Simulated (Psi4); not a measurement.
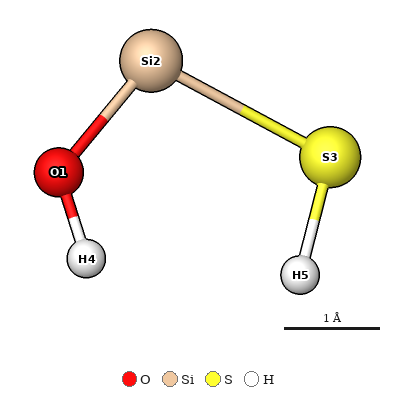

The input geometry (ball-and-stick view, seen at a tilt; atoms are numbered from 1 in the order of the input).

## SiH2SO: excited-state calculation

System: SiH2SO, SMILES O[Si]S.
Method: TDA (EDF1)/cc-pV(T+d)Z, RKS (Psi4 1.11).

The geometry comes from this level: PBE0-D4/def2-TZVP.

Input (run.py)
```python
import psi4

psi4.set_memory('1600 MB')
psi4.set_num_threads(1)
psi4.set_output_file('h2ossi.out', False)

with open('h2ossi.xyz') as f:
    atoms = ''.join(f.readlines()[2:])
mol = psi4.geometry('0 1\n' + atoms + 'no_reorient\nno_com')

psi4.set_options({
    'basis': 'cc-pV(T+d)Z',
    'scf_type': 'disk_df',
    'save_jk': True,
})

from psi4.driver.procrouting.response.scf_response import tdscf_excitations
result, w = psi4.energy("edf1", return_wfn=True)
states = tdscf_excitations(w, states=3, tda=True)
for k, s in enumerate(states, 1):
    print(f"root {k}: {s['EXCITATION ENERGY'] * 27.211386:.4f} eV  f = {s['OSCILLATOR STRENGTH (LEN)']:.4f}  {s['SYMMETRY']}")
print(f'total energy {result:.8f} hartree = {result * 27.211386:.5f} eV')
```

File h2ossi.xyz
```
5
H2OSSi
O     -1.194700    -0.658900    -0.325800
Si    -0.956800     0.951300    -0.079500
S      1.167700     1.118600     0.360300
H     -0.489400    -1.308100    -0.267200
H      1.523000    -0.176500     0.270700
```

Hardware: 1 thread of AMD EPYC (Zen 3), 64 GiB of memory available, shared host.

Launch command:
```bash
python run.py
```

What the program printed
```
Psi4 1.11 release

   => Loading Basis Set <=

    Name: CC-PV(T+D)Z
    Role: ORBITAL
    Keyword: BASIS

         ---------------------------------------------------------
                                   SCF
                              RKS Reference
                        1 Threads,   1525 MiB Core
         ---------------------------------------------------------

  ==> Geometry <==

    Molecular point group: c1
    Full point group: C1

    Geometry (in Angstrom), charge = 0, multiplicity = 1:

       Center              X                  Y                   Z               Mass
    ------------   -----------------  -----------------  -----------------  -----------------
         O           -1.194700000000    -0.658900000000    -0.325800000000    15.994914619570
         SI          -0.956800000000     0.951300000000    -0.079500000000    27.976926534650
         S            1.167700000000     1.118600000000     0.360300000000    31.972071174400
         H           -0.489400000000    -1.308100000000    -0.267200000000     1.007825032230
         H            1.523000000000    -0.176500000000     0.270700000000     1.007825032230

  Running in c1 symmetry.

  Rotational constants: A =      0.31615  B =      0.13876  C =      0.09644 [cm^-1]
  Rotational constants: A =   9477.97493  B =   4159.79930  C =   2891.05475 [MHz]
  Nuclear repulsion =  133.931581772827599

  Charge       = 0
  Multiplicity = 1
  Electrons    = 40
  Nalpha       = 20
  Nbeta        = 20

  ==> Algorithm <==

  SCF Algorithm Type is DISK_DF.
  DIIS enabled.
  MOM disabled.
  Fractional occupation disabled.
  Guess Type is SAD.
  Energy threshold   = 1.00e-06
  Density threshold  = 1.00e-06
  Integral threshold = 1.00e-12

  ==> Primary Basis <==

  Basis Set: CC-PV(T+D)Z
    Blend: CC-PV(T+D)Z
    Number of shells: 48
    Number of basis functions: 136
    Number of Cartesian functions: 155
    Spherical Harmonics?: true
    Max angular momentum: 3

  ==> DFT Potential <==

   => LibXC <=

    Version 7.1.2

   => Composite Functional: EDF1 <=

    EDF1 GGA Exchange-Correlation Functional

    Deriv               =              1
    GGA                 =           TRUE
    Meta                =          FALSE

    Exchange Hybrid     =          FALSE
    MP2 Hybrid          =          FALSE

   => Exchange Functionals <=

    -0.9228   Slater exchange
    10.4017         Becke 88
    -8.4479         Becke 88

   => Correlation Functionals <=

    1.0000   Lee, Yang & Parr

   => LibXC Density Thresholds  <==

    XC_GGA_XC_EDF1:  1.00E-15

   => Molecular Quadrature <=

    Radial Scheme          =       TREUTLER
    Pruning Scheme         =           NONE
    Nuclear Scheme         =       TREUTLER

    Blocking Scheme        =         OCTREE
    BS radius alpha        =              1
    Pruning alpha          =              1
    Radial Points          =             75
    Spherical Points       =            302
    Total Points           =         107922
    Total Blocks           =            861
    Max Points             =            255
    Max Functions          =            136
    Weights Tolerance      =       1.00E-15

   => Loading Basis Set <=

    Name: (CC-PV(T+D)Z AUX)
    Role: JKFIT
    Keyword: DF_BASIS_SCF

  ==> Integral Setup <==

  ==> DiskDFJK: Density-Fitted J/K Matrices <==

    J tasked:                  Yes
    K tasked:                   No
    wK tasked:                  No
    Integrals threads:           1
    Memory [MiB]:              777
    Algorithm:                Core
    Integral Cache:           NONE
    Schwarz Cutoff:          1E-12
    Fitting Condition:       1E-10

   => Auxiliary Basis Set <=

  Basis Set: (CC-PV(T+D)Z AUX)
    Blend: CC-PVTZ-JKFIT
    Number of shells: 119
    Number of basis functions: 381
    Number of Cartesian functions: 456
    Spherical Harmonics?: true
    Max angular momentum: 4

  Cached 100.0% of DFT collocation blocks in 0.358 [GiB].

  Minimum eigenvalue in the overlap matrix is 2.0508913467E-03.
  Reciprocal condition number of the overlap matrix is 3.8408307195E-04.
    Using symmetric orthogonalization.

  ==> Pre-Iterations <==

  SCF Guess: Superposition of Atomic Densities via on-the-fly atomic UHF (no occupation information).

   -------------------------
    Irrep   Nso     Nmo
   -------------------------
     A        136     136
   -------------------------
    Total     136     136
   -------------------------

  ==> Iterations <==

                           Total Energy        Delta E     RMS |[F,P]|

   @DF-RKS iter SAD:  -763.92034985291616   -7.63920e+02   0.00000e+00
   @DF-RKS iter   1:  -764.04104705782356   -1.20697e-01   6.68129e-03 ADIIS/DIIS
   @DF-RKS iter   2:  -762.33163175461846    1.70942e+00   1.46671e-02 ADIIS/DIIS
   @DF-RKS iter   3:  -764.24994639976899   -1.91831e+00   2.86034e-03 ADIIS/DIIS
   @DF-RKS iter   4:  -764.31798169099113   -6.80353e-02   1.37992e-03 ADIIS/DIIS
   @DF-RKS iter   5:  -764.33641899120255   -1.84373e-02   5.39015e-04 ADIIS/DIIS
   @DF-RKS iter   6:  -764.33945604595306   -3.03705e-03   1.69286e-04 ADIIS/DIIS
   @DF-RKS iter   7:  -764.33978727596445   -3.31230e-04   4.93566e-05 DIIS
   @DF-RKS iter   8:  -764.33981024110938   -2.29651e-05   1.04144e-05 DIIS
   @DF-RKS iter   9:  -764.33981108574937   -8.44640e-07   2.36703e-06 DIIS
   @DF-RKS iter  10:  -764.33981114339906   -5.76497e-08   6.26450e-07 DIIS
  Energy and wave function converged.

  ==> Post-Iterations <==

   Electrons on quadrature grid:
      Ntotal   =   39.9999985418 ; deviation = -1.458e-06

    Orbital Energies [Eh]
    ---------------------

    Doubly Occupied:

       1A    -88.096053     2A    -65.479112     3A    -18.793046
       4A     -7.699858     5A     -5.722122     6A     -5.716637
       7A     -5.715130     8A     -5.101386     9A     -3.514388
      10A     -3.511368    11A     -3.506830    12A     -0.940317
      13A     -0.666816    14A     -0.519177    15A     -0.407364
      16A     -0.362650    17A     -0.324362    18A     -0.291306
      19A     -0.244233    20A     -0.218063

    Virtual:

      21A     -0.085954    22A     -0.030514    23A     -0.014814
      24A      0.015429    25A      0.088741    26A      0.140976
      27A      0.163652    28A      0.166041    29A      0.182259
      30A      0.196411    31A      0.209197    32A      0.236394
      33A      0.240633    34A      0.265947    35A      0.293089
      36A      0.317130    37A      0.341907    38A      0.365023
      39A      0.395285    40A      0.436183    41A      0.472049
      42A      0.474128    43A      0.496092    44A      0.579514
      45A      0.587467    46A      0.635341    47A      0.659501
      48A      0.728176    49A      0.728520    50A      0.777960
      51A      0.785309    52A      0.867892    53A      0.874335
      54A      0.883412    55A      0.900855    56A      0.933324
      57A      0.982839    58A      1.001702    59A      1.029815
      60A      1.078665    61A      1.105280    62A      1.150500
      63A      1.179978    64A      1.194322    65A      1.250459
      66A      1.302795    67A      1.390977    68A      1.405396
      69A      1.449520    70A      1.474167    71A      1.478850
      72A      1.571006    73A      1.591149    74A      1.721414
      75A      1.752122    76A      1.760150    77A      1.781951
      78A      1.819745    79A      1.821154    80A      1.842592
      81A      1.892394    82A      1.908990    83A      1.980124
      84A      2.027620    85A      2.076831    86A      2.173618
      87A      2.205568    88A      2.251992    89A      2.419497
      90A      2.489683    91A      2.595778    92A      2.696381
      93A      3.123875    94A      3.147893    95A      3.174059
      96A      3.205620    97A      3.285748    98A      3.344924
      99A      3.517692   100A      3.581828   101A      3.626860
     102A      3.650646   103A      3.713100   104A      3.742187
     105A      3.823615   106A      3.893301   107A      3.984651
     108A      4.015058   109A      4.066896   110A      4.196908
     111A      4.229913   112A      4.243822   113A      4.325687
     114A      4.447331   115A      4.600191   116A      4.704220
     117A      5.030313   118A      5.060033   119A      5.128161
     120A      5.175071   121A      5.330467   122A      5.399206
     123A      6.238290   124A      6.352564   125A      6.402282
     126A      6.443222   127A      6.508613   128A      6.555133
     129A      6.605194   130A      6.614118   131A      6.656477
     132A      6.694121   133A      6.887937   134A      7.068643
     135A      7.361180   136A     10.861778

    Final Occupation by Irrep:
              A
    DOCC [    20 ]
    NA   [    20 ]
    NB   [    20 ]

  @DF-RKS Final Energy:  -764.33981114339906

   => Energetics <=

    Nuclear Repulsion Energy =            133.9315817728275988
    One-Electron Energy =               -1323.1764886474029481
    Two-Electron Energy =                 480.9724001114128669
    DFT Exchange-Correlation Energy =     -56.0673043802364859
    Empirical Dispersion Energy =           0.0000000000000000
    VV10 Nonlocal Energy =                  0.0000000000000000
    Total Energy =                       -764.3398111433990607

Computation Completed

Properties will be evaluated at   0.000000,   0.000000,   0.000000 [a0]

Properties computed using the SCF density matrix

 Multipole Moments:

 ------------------------------------------------------------------------------------
     Multipole            Electronic (a.u.)      Nuclear  (a.u.)        Total (a.u.)
 ------------------------------------------------------------------------------------

 L = 1.  Multiply by 2.5417464519 to convert [e a0] to [Debye]
 Dipole X            :          6.4118053           -6.1151537            0.2966516
 Dipole Y            :        -46.9169484           46.2227010           -0.6942474
 Dipole Z            :         -3.8992268            3.8718599           -0.0273669
 Magnitude           :                                                    0.7554671

 ------------------------------------------------------------------------------------

	total time  =         10 seconds =       0.17 minutes

******************************************************************************************
**********                               WARNING                                **********
**********       The names of excited state variables changed between 1.5       **********
**********     and 1.6. For a quick solution, remove the symmetry specifier     **********
**********   from the variable name. For full details, see 'Notes on Psivars'   **********
**********                        in the documentation.                         **********
******************************************************************************************

         ---------------------------------------------------------
                         TDSCF excitation energies
         ---------------------------------------------------------

  ==> Options <==

     Residual threshold  : 1.0000e-04
     Initial guess       : denominators
     Reference           : RHF
     Solver type         : TDA (Davidson)

  ==> Requested Excitations <==

      3 singlet states with A symmetry

  ==> Seeking the lowest 3 singlet states with A symmetry

                         Generalized Davidson Solver

  ==> Options <==

    Max number of iterations        = 60
    Eigenvector tolerance           = 1.0000e-04
    Max number of expansion vectors = 600

  => Iterations <=
                           Max[D[value]]     Max[|R|]   # vectors
  DavidsonSolver iter   1:   2.02319e-01  9.39622e-02     12
  DavidsonSolver iter   2:   1.11903e-02  1.81851e-02     15
  DavidsonSolver iter   3:   2.37338e-04  4.11894e-03     18
  DavidsonSolver iter   4:   1.04261e-05  5.02569e-04     21
  DavidsonSolver iter   5:   1.85198e-07  8.30984e-05     24      Converged

******************************************************************************************
**********                               WARNING                                **********
**********  Length-gauge rotatory strengths are **NOT** gauge-origin invariant  **********
******************************************************************************************

                                    Excitation Energy         Total Energy        Oscillator Strength             Rotatory Strength
     #   Sym: GS->ES (Trans)        au              eV              au          au (length)    au (velocity)    au (length)    au (velocity)
    ---- -------------------- --------------- --------------- --------------- --------------- --------------- --------------- ---------------
     1        A->A (1 A)       0.16063         4.37109        -764.17918       0.0418          0.0058          0.0000         -0.0001
     2        A->A (1 A)       0.18488         5.03071        -764.15494       0.0415          0.0017          0.0000         -0.0000
     3        A->A (1 A)       0.19626         5.34059        -764.14355       0.0064          0.0074          0.0000          0.0001

Contributing excitations
Only contributions with abs(coeff) > 1.00e-01 will be printed:

Excited State    1 (1 A):   0.16063 au   283.65 nm f = 0.0418
  Sums of squares: Xssq =  1.000000e+00
     18a  ->  21a     0.235913 ( 5.565%)
     20a  ->  21a     0.958502 (91.873%)

Excited State    2 (1 A):   0.18488 au   246.45 nm f = 0.0415
  Sums of squares: Xssq =  1.000000e+00
     18a  ->  24a    -0.104341 ( 1.089%)
     19a  ->  21a     0.944300 (89.170%)
     20a  ->  23a     0.126921 ( 1.611%)
     20a  ->  24a    -0.233189 ( 5.438%)

Excited State    3 (1 A):   0.19626 au   232.15 nm f = 0.0064
  Sums of squares: Xssq =  1.000000e+00
     20a  ->  22a    -0.935873 (87.586%)
     20a  ->  23a    -0.335446 (11.252%)

******************************************************************************************
**********                               WARNING                                **********
**********       The names of excited state variables changed between 1.5       **********
**********     and 1.6. For a quick solution, remove the symmetry specifier     **********
**********   from the variable name. For full details, see 'Notes on Psivars'   **********
**********                        in the documentation.                         **********
******************************************************************************************
```

Standard output
```
root 1: 4.3711 eV  f = 0.0418  A
root 2: 5.0307 eV  f = 0.0415  A
root 3: 5.3406 eV  f = 0.0064  A
total energy -764.33981114 hartree = -20798.74564 eV
```

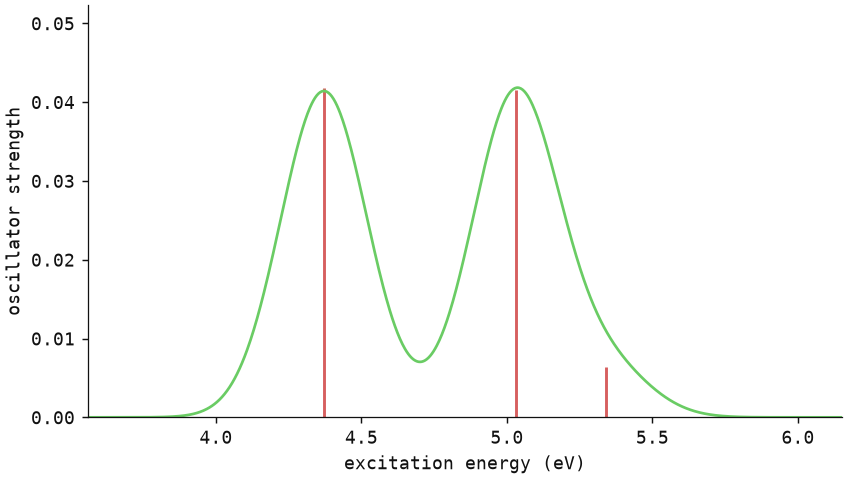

Computed excitations as sticks (degenerate states added up, dark ones marked on the axis), with a Gaussian envelope of 0.35 eV full width at half maximum, scaled to the tallest. Of the 3 states the lowest lies at 4.37 eV (f = 0.042); the strongest line is at 4.37 eV, or 284 nm (f = 0.042).

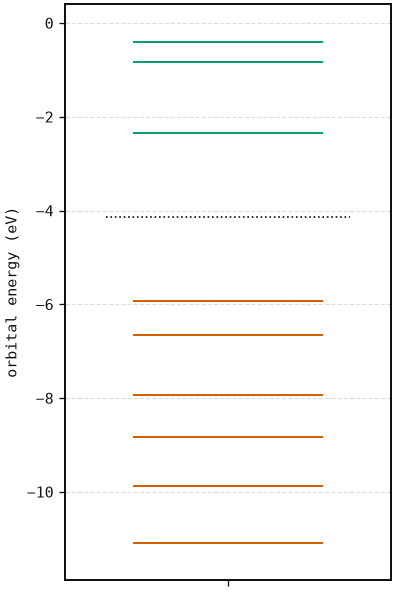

Orbital energies near the frontier; the dotted line parts filled from empty levels, and levels within 0.02 eV of each other stand side by side. Highest filled −5.93 eV, lowest empty −2.34 eV, 3.59 eV apart.

Key numbers

| quantity | value |
| --- | --- |
| outcome | converged |
| total energy | −764.339811 hartree |
| basis functions | 136 |
| HOMO | −5.93 eV |
| LUMO | −2.34 eV |
| dipole moment | 1.92 D |
| lowest excitation | 4.37 eV |
| wall time | 32 s |
| peak memory | 0.75 GiB |
